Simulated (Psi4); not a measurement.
Run report: SnH$_{2}$OF, single-point calculation

- system: SnH$_{2}$OF, multiplicity 2
- method: B3LYP/def2-QZVPP, UKS, core potentials def2 (Psi4 1.11)

The geometry comes from this level: PBE0-D4/def2-TZVP.

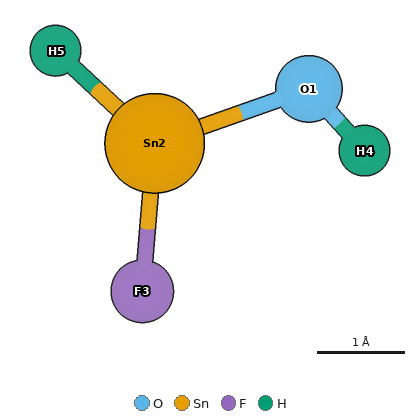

Fig. 1: The structure (ball-and-stick view, seen on its broad side; atoms are numbered from 1 in the order of the input). Sticks mark near contacts. Bond lengths as drawn: F–Sn 1.93 Å, H–O 0.96 Å, H–Sn 1.74 Å and O–Sn 1.96 Å.

**Results in brief**

```json
{"quantity": "outcome", "value": "converged"}
{"quantity": "total energy", "value": "−390.759475 hartree"}
{"quantity": "basis functions", "value": "256"}
{"quantity": "⟨S²⟩", "value": "0.755"}
{"quantity": "dipole moment", "value": "1.94 D"}
{"quantity": "hardware", "value": "1 thread of Intel Xeon (Sapphire Rapids), 64 GiB of memory available, shared host"}
{"quantity": "wall time", "value": "44 s"}
{"quantity": "peak memory", "value": "1.2 GiB"}
```

**The input (calc.in)**
```
memory 1600 MB

molecule molecule1 {
  0 2
  O     -0.684100    -1.180600     0.020800
  Sn     0.295400     0.403600     0.636100
  F     -0.050500     1.682400    -0.773100
  H     -1.495200    -0.969000    -0.450900
  H      1.984200    -0.010100     0.525500
  symmetry c1
}

set basis def2-QZVPP
set reference uks
set puream true
set scf_type df
set dft_radial_points 99
set dft_spherical_points 590
set maxiter 100

e_tot, wfn = energy('b3lyp', return_wfn=True)
```

Run as:
```bash
psi4 -i calc.in -o calc.out -n 1
```

**What the program printed**
```
Psi4 1.11 release

   => Loading Basis Set <=

    Name: DEF2-QZVPP
    Role: ORBITAL
    Keyword: BASIS

    !!!  WARNING: ECP capability is in beta. Please check occupations closely.  !!!

         ---------------------------------------------------------
                                   SCF
                              UKS Reference
                        1 Threads,   1525 MiB Core
         ---------------------------------------------------------

  ==> Geometry <==

    Molecular point group: c1
    Full point group: C1

    Geometry (in Angstrom), charge = 0, multiplicity = 2:

       Center              X                  Y                   Z               Mass
    ------------   -----------------  -----------------  -----------------  -----------------
         O           -0.837119038934    -1.566073415128    -0.374264310271    15.994914619570
         SN           0.142380961066     0.018126584872     0.241035689729   119.902201630000
         F           -0.203519038934     1.296926584872    -1.168164310271    18.998403162730
         H           -1.648219038934    -1.354473415128    -0.845964310271     1.007825032230
         H            1.831180961066    -0.395573415128     0.130435689729     1.007825032230

  Running in c1 symmetry.

  Rotational constants: A =      0.35771  B =      0.19820  C =      0.13263 [cm^-1]
  Rotational constants: A =  10723.85222  B =   5941.73909  C =   3976.01434 [MHz]
  Nuclear repulsion =  134.684409566784183

  Charge       = 0
  Multiplicity = 2
  Electrons    = 41
  Nalpha       = 21
  Nbeta        = 20

  ==> Algorithm <==

  SCF Algorithm Type is DF.
  DIIS enabled.
  MOM disabled.
  Fractional occupation disabled.
  Guess Type is SAD.
  Energy threshold   = 1.00e-06
  Density threshold  = 1.00e-06
  Integral threshold = 1.00e-12

  ==> Primary Basis <==

  Basis Set: DEF2-QZVPP
    Blend: DEF2-QZVPP
    Number of shells: 76
    Number of basis functions: 256
    Number of Cartesian functions: 318
    Spherical Harmonics?: true
    Max angular momentum: 4

  Core potential: DEF2-QZVPP
    Number of shells: 4
    Number of ECP primitives: 18
    Number of ECP core electrons: 28
    Max angular momentum: 3

  ==> DFT Potential <==

   => LibXC <=

    Version 7.1.2

   => Composite Functional: B3LYP <=

    B3LYP Hyb-GGA Exchange-Correlation Functional

    Deriv               =              1
    GGA                 =           TRUE
    Meta                =          FALSE

    Exchange Hybrid     =           TRUE
    MP2 Hybrid          =          FALSE

   => Exchange Functionals <=

    0.0800   Slater exchange
    0.7200         Becke 88

   => Exact (HF) Exchange <=

    0.2000               HF

   => Correlation Functionals <=

    0.1900   Vosko, Wilk & Nusair (VWN5_RPA)
    0.8100   Lee, Yang & Parr

   => LibXC Density Thresholds  <==

    XC_HYB_GGA_XC_B3LYP:  1.00E-15

   => Molecular Quadrature <=

    Radial Scheme          =       TREUTLER
    Pruning Scheme         =           NONE
    Nuclear Scheme         =       TREUTLER

    Blocking Scheme        =         OCTREE
    BS radius alpha        =              1
    Pruning alpha          =              1
    Radial Points          =             99
    Spherical Points       =            590
    Total Points           =         281918
    Total Blocks           =           2098
    Max Points             =            256
    Max Functions          =            246
    Weights Tolerance      =       1.00E-15

   => Loading Basis Set <=

    Name: (DEF2-QZVPP AUX)
    Role: JKFIT
    Keyword: DF_BASIS_SCF

  ==> Integral Setup <==

  DFHelper Memory: AOs need 0.206 GiB; user supplied 0.206 GiB.
  SCF_SUBTYPE=INCORE selected. In-core MEM_DF algorithm will be used.
  Using in-core AOs.

  ==> MemDFJK: Density-Fitted J/K Matrices <==

    J tasked:                   Yes
    K tasked:                   Yes
    wK tasked:                   No
    Memory [MiB]:               210
    Algorithm:                 Core
    Schwarz Cutoff:           1E-12
    Mask sparsity (%):       5.6763
    Fitting Condition:        1E-10

   => Auxiliary Basis Set <=

  Basis Set: (DEF2-QZVPP AUX)
    Blend: DEF2-UNIVERSAL-JKFIT
    Number of shells: 108
    Number of basis functions: 408
    Number of Cartesian functions: 535
    Spherical Harmonics?: true
    Max angular momentum: 5

  Cached 50.0% of DFT collocation blocks in 0.699 [GiB].

  Minimum eigenvalue in the overlap matrix is 3.2619837007E-04.
  Reciprocal condition number of the overlap matrix is 4.8531433132E-05.
    Using symmetric orthogonalization.

  ==> Pre-Iterations <==

  SCF Guess: Superposition of Atomic Densities via on-the-fly atomic UHF (no occupation information).

   -------------------------
    Irrep   Nso     Nmo
   -------------------------
     A        256     256
   -------------------------
    Total     256     256
   -------------------------

  ==> Iterations <==

                           Total Energy        Delta E     RMS |[F,P]|

   @DF-UKS iter SAD:  -389.13149715931672   -3.89131e+02   0.00000e+00
   @DF-UKS iter   1:  -390.33495360857228   -1.20346e+00   4.24638e-03 ADIIS/DIIS
   @DF-UKS iter   2:  -388.70904427933300    1.62591e+00   8.31772e-03 ADIIS/DIIS
   @DF-UKS iter   3:  -390.66982583465875   -1.96078e+00   1.87187e-03 ADIIS/DIIS
   @DF-UKS iter   4:  -390.75237455355887   -8.25487e-02   5.99275e-04 ADIIS/DIIS
   @DF-UKS iter   5:  -390.75522874296166   -2.85419e-03   4.54721e-04 ADIIS/DIIS
   @DF-UKS iter   6:  -390.75923598978460   -4.00725e-03   8.88221e-05 DIIS
   @DF-UKS iter   7:  -390.75946040359645   -2.24414e-04   2.05961e-05 DIIS
   @DF-UKS iter   8:  -390.75947308300590   -1.26794e-05   6.85874e-06 DIIS
   @DF-UKS iter   9:  -390.75947446107176   -1.37807e-06   2.10026e-06 DIIS
   @DF-UKS iter  10:  -390.75947464071140   -1.79640e-07   5.12830e-07 DIIS
  Energy and wave function converged.

  ==> Post-Iterations <==

   Electrons on quadrature grid:
      Nalpha   =   21.0000007318 ; deviation = 7.318e-07
      Nbeta    =   20.0000007026 ; deviation = 7.026e-07
      Ntotal   =   41.0000014344 ; deviation = 1.434e-06

   @Spin Contamination Metric:   4.914611779E-03
   @S^2 Expected:                7.500000000E-01
   @S^2 Observed:                7.549146118E-01
   @S   Expected:                5.000000000E-01
   @S   Observed:                5.000000000E-01

    Orbital Energies [Eh]
    ---------------------

    Alpha Occupied:

       1A    -24.634858     2A    -19.138671     3A     -5.127423
       4A     -3.470093     5A     -3.467856     6A     -3.465852
       7A     -1.145683     8A     -1.070174     9A     -1.052391
      10A     -1.050245    11A     -1.049003    12A     -1.036203
      13A     -0.971153    14A     -0.543844    15A     -0.466310
      16A     -0.407793    17A     -0.395999    18A     -0.387665
      19A     -0.362994    20A     -0.337191    21A     -0.249840

    Alpha Virtual:

      22A     -0.033947    23A     -0.027613    24A      0.013176
      25A      0.045021    26A      0.048704    27A      0.073579
      28A      0.091070    29A      0.108761    30A      0.128797
      31A      0.140726    32A      0.167979    33A      0.202362
      34A      0.217464    35A      0.234984    36A      0.276967
      37A      0.317952    38A      0.323961    39A      0.363213
      40A      0.373451    41A      0.384934    42A      0.393828
      43A      0.397547    44A      0.413464    45A      0.443951
      46A      0.467798    47A      0.509065    48A      0.516709
      49A      0.525648    50A      0.542060    51A      0.551767
      52A      0.557356    53A      0.570534    54A      0.581736
      55A      0.594189    56A      0.622380    57A      0.675405
      58A      0.695778    59A      0.743230    60A      0.783034
      61A      0.819255    62A      0.855023    63A      0.922347
      64A      0.990561    65A      1.012668    66A      1.038603
      67A      1.125637    68A      1.133918    69A      1.141295
      70A      1.150749    71A      1.160442    72A      1.176304
      73A      1.180724    74A      1.202318    75A      1.245569
      76A      1.275177    77A      1.302002    78A      1.323820
      79A      1.345803    80A      1.374736    81A      1.397559
      82A      1.458882    83A      1.467695    84A      1.476967
      85A      1.499939    86A      1.516998    87A      1.545435
      88A      1.565944    89A      1.636910    90A      1.662987
      91A      1.677604    92A      1.690192    93A      1.704482
      94A      1.724333    95A      1.735495    96A      1.750606
      97A      1.762205    98A      1.783540    99A      1.880173
     100A      1.907701   101A      1.930962   102A      1.969217
     103A      2.006717   104A      2.054506   105A      2.080255
     106A      2.121722   107A      2.151792   108A      2.172083
     109A      2.226742   110A      2.251536   111A      2.262950
     112A      2.287044   113A      2.391852   114A      2.418089
     115A      2.523241   116A      2.569264   117A      2.583283
     118A      2.612748   119A      2.631879   120A      2.639353
     121A      2.702289   122A      2.768433   123A      2.835110
     124A      2.859654   125A      2.905839   126A      3.044571
     127A      3.060811   128A      3.109045   129A      3.120238
     130A      3.150181   131A      3.281822   132A      3.380627
     133A      3.464078   134A      3.550791   135A      3.638636
     136A      3.706901   137A      3.840588   138A      3.889154
     139A      4.037360   140A      4.116762   141A      4.154246
     142A      4.192591   143A      4.206628   144A      4.222201
     145A      4.272246   146A      4.298883   147A      4.343158
     148A      4.392382   149A      4.456826   150A      4.483395
     151A      4.538038   152A      4.655683   153A      4.741154
     154A      5.066090   155A      5.080386   156A      5.179864
     157A      5.414581   158A      5.431183   159A      5.466128
     160A      5.496167   161A      5.637446   162A      5.720444
     163A      5.760015   164A      5.793003   165A      5.814342
     166A      5.853534   167A      5.877363   168A      5.922373
     169A      6.095034   170A      6.127894   171A      6.164426
     172A      6.308292   173A      6.347060   174A      6.539253
     175A      6.582322   176A      7.074430   177A      7.177335
     178A      7.203720   179A      7.277505   180A      7.381540
     181A      7.587522   182A      7.612505   183A      7.716195
     184A      7.825514   185A      7.853698   186A      7.888122
     187A      7.919971   188A      7.924646   189A      8.085008
     190A      8.322369   191A      8.333917   192A      8.438844
     193A      8.610401   194A      8.682422   195A      8.804856
     196A      8.848506   197A      8.879753   198A      9.004820
     199A      9.054989   200A      9.104131   201A      9.177431
     202A      9.222424   203A      9.299967   204A      9.343438
     205A      9.366557   206A      9.623012   207A     10.145940
     208A     10.156257   209A     10.382592   210A     10.773166
     211A     10.858283   212A     11.087839   213A     11.106753
     214A     11.149122   215A     11.258647   216A     11.396904
     217A     11.422488   218A     11.423261   219A     11.425259
     220A     11.433606   221A     11.434915   222A     11.435274
     223A     11.446320   224A     11.455933   225A     11.501656
     226A     11.719364   227A     11.862100   228A     12.057056
     229A     12.234963   230A     12.366542   231A     12.407819
     232A     13.790371   233A     13.808684   234A     13.875243
     235A     14.585841   236A     14.591538   237A     14.625757
     238A     14.637070   239A     14.747734   240A     14.773548
     241A     14.804751   242A     15.128801   243A     15.814584
     244A     15.831207   245A     16.068321   246A     16.093888
     247A     16.359325   248A     16.572906   249A     34.579692
     250A     34.639519   251A     34.683544   252A     47.859740
     253A     54.025078   254A     72.315093   255A    252.877367
     256A    284.926759

    Beta Occupied:

       1A    -24.632460     2A    -19.134572     3A     -5.125171
       4A     -3.466930     5A     -3.465870     6A     -3.465089
       7A     -1.140746     8A     -1.065901     9A     -1.048159
      10A     -1.047120    11A     -1.046884    12A     -1.032255
      13A     -0.962839    14A     -0.532235    15A     -0.458169
      16A     -0.397004    17A     -0.388566    18A     -0.374509
      19A     -0.343032    20A     -0.328922

    Beta Virtual:

      21A     -0.159021    22A     -0.025454    23A     -0.021409
      24A      0.025940    25A      0.049726    26A      0.055400
      27A      0.078908    28A      0.094527    29A      0.114900
      30A      0.137259    31A      0.149392    32A      0.169790
      33A      0.205956    34A      0.224515    35A      0.241643
      36A      0.279845    37A      0.321118    38A      0.326909
      39A      0.366613    40A      0.379775    41A      0.388677
      42A      0.400376    43A      0.401846    44A      0.421104
      45A      0.449411    46A      0.469795    47A      0.520304
      48A      0.522790    49A      0.535192    50A      0.553829
      51A      0.560654    52A      0.566632    53A      0.575575
      54A      0.588164    55A      0.605656    56A      0.632674
      57A      0.686178    58A      0.706944    59A      0.752568
      60A      0.787572    61A      0.829738    62A      0.859154
      63A      0.927952    64A      0.996100    65A      1.018082
      66A      1.045824    67A      1.130295    68A      1.137167
      69A      1.147103    70A      1.156807    71A      1.167910
      72A      1.185142    73A      1.188508    74A      1.213134
      75A      1.253369    76A      1.280625    77A      1.309494
      78A      1.329843    79A      1.352451    80A      1.381156
      81A      1.404016    82A      1.466560    83A      1.473113
      84A      1.484713    85A      1.511507    86A      1.523349
      87A      1.556155    88A      1.572456    89A      1.644253
      90A      1.674400    91A      1.683252    92A      1.701069
      93A      1.711803    94A      1.730095    95A      1.743620
      96A      1.760270    97A      1.765640    98A      1.787281
      99A      1.885934   100A      1.914379   101A      1.941191
     102A      1.978449   103A      2.012104   104A      2.063038
     105A      2.086118   106A      2.135668   107A      2.159411
     108A      2.185161   109A      2.235064   110A      2.262526
     111A      2.268370   112A      2.302044   113A      2.408832
     114A      2.429257   115A      2.527369   116A      2.577713
     117A      2.599818   118A      2.626875   119A      2.637070
     120A      2.651615   121A      2.709077   122A      2.773989
     123A      2.838602   124A      2.864245   125A      2.910888
     126A      3.049273   127A      3.066212   128A      3.119771
     129A      3.128034   130A      3.155956   131A      3.292370
     132A      3.385520   133A      3.471641   134A      3.557746
     135A      3.644500   136A      3.712799   137A      3.846601
     138A      3.892681   139A      4.043446   140A      4.120976
     141A      4.158974   142A      4.194529   143A      4.209128
     144A      4.227682   145A      4.274985   146A      4.302538
     147A      4.345799   148A      4.397040   149A      4.461785
     150A      4.487354   151A      4.542588   152A      4.659650
     153A      4.748726   154A      5.069307   155A      5.083756
     156A      5.187125   157A      5.417983   158A      5.437512
     159A      5.470091   160A      5.527893   161A      5.650166
     162A      5.735577   163A      5.786341   164A      5.807583
     165A      5.817877   166A      5.859735   167A      5.902110
     168A      5.946431   169A      6.116602   170A      6.149347
     171A      6.188208   172A      6.313261   173A      6.350381
     174A      6.540896   175A      6.584171   176A      7.079121
     177A      7.177771   178A      7.204601   179A      7.278083
     180A      7.382907   181A      7.629448   182A      7.655580
     183A      7.717709   184A      7.826433   185A      7.856493
     186A      7.923516   187A      7.929142   188A      7.962203
     189A      8.121682   190A      8.361060   191A      8.372379
     192A      8.441308   193A      8.612313   194A      8.684324
     195A      8.835906   196A      8.856684   197A      8.892217
     198A      9.011875   199A      9.061634   200A      9.107823
     201A      9.182176   202A      9.227302   203A      9.303827
     204A      9.347031   205A      9.369995   206A      9.627241
     207A     10.150855   208A     10.161150   209A     10.385773
     210A     10.778084   211A     10.862577   212A     11.099573
     213A     11.117220   214A     11.154235   215A     11.268859
     216A     11.403808   217A     11.425469   218A     11.427120
     219A     11.427854   220A     11.436749   221A     11.437083
     222A     11.438040   223A     11.450375   224A     11.458910
     225A     11.507759   226A     11.725775   227A     11.869559
     228A     12.062178   229A     12.248862   230A     12.377214
     231A     12.414200   232A     13.799634   233A     13.814848
     234A     13.881719   235A     14.589009   236A     14.594793
     237A     14.630921   238A     14.642124   239A     14.754967
     240A     14.778775   241A     14.811228   242A     15.133456
     243A     15.818550   244A     15.835347   245A     16.076057
     246A     16.098439   247A     16.365971   248A     16.574822
     249A     34.582336   250A     34.640272   251A     34.683541
     252A     47.865518   253A     54.028427   254A     72.311724
     255A    252.879184   256A    284.928010

    Final Occupation by Irrep:
              A
    DOCC [    20 ]
    SOCC [     1 ]
    NA   [    21 ]
    NB   [    20 ]

  @DF-UKS Final Energy:  -390.75947464071140

   => Energetics <=

    Nuclear Repulsion Energy =            134.6844095667841827
    One-Electron Energy =                -889.7274985063666009
    Two-Electron Energy =                 395.0462788629379247
    DFT Exchange-Correlation Energy =     -30.7626645640669203
    Empirical Dispersion Energy =           0.0000000000000000
    VV10 Nonlocal Energy =                  0.0000000000000000
    Total Energy =                       -390.7594746407114030

  UHF NO Occupations:
  HONO-2 :   19  A 1.9994087
  HONO-1 :   20  A 1.9983572
  HONO-0 :   21  A 1.0000000
  LUNO+0 :   22  A 0.0016428
  LUNO+1 :   23  A 0.0005913
  LUNO+2 :   24  A 0.0001143
  LUNO+3 :   25  A 0.0000318

Computation Completed

Properties will be evaluated at   0.000000,   0.000000,   0.000000 [a0]

Properties computed using the SCF density matrix

 Multipole Moments:

 ------------------------------------------------------------------------------------
     Multipole            Electronic (a.u.)      Nuclear  (a.u.)        Total (a.u.)
 ------------------------------------------------------------------------------------

 L = 1.  Multiply by 2.5417464519 to convert [e a0] to [Debye]
 Dipole X            :          9.8721792           -9.8516725            0.0205067
 Dipole Y            :          4.1052838           -4.1715894           -0.0663056
 Dipole Z            :         17.6189729          -16.8569933            0.7619795
 Magnitude           :                                                    0.7651338

 ------------------------------------------------------------------------------------

	total time  =         42 seconds =       0.70 minutes

    Psi4 run time: 0:00:42.13
```
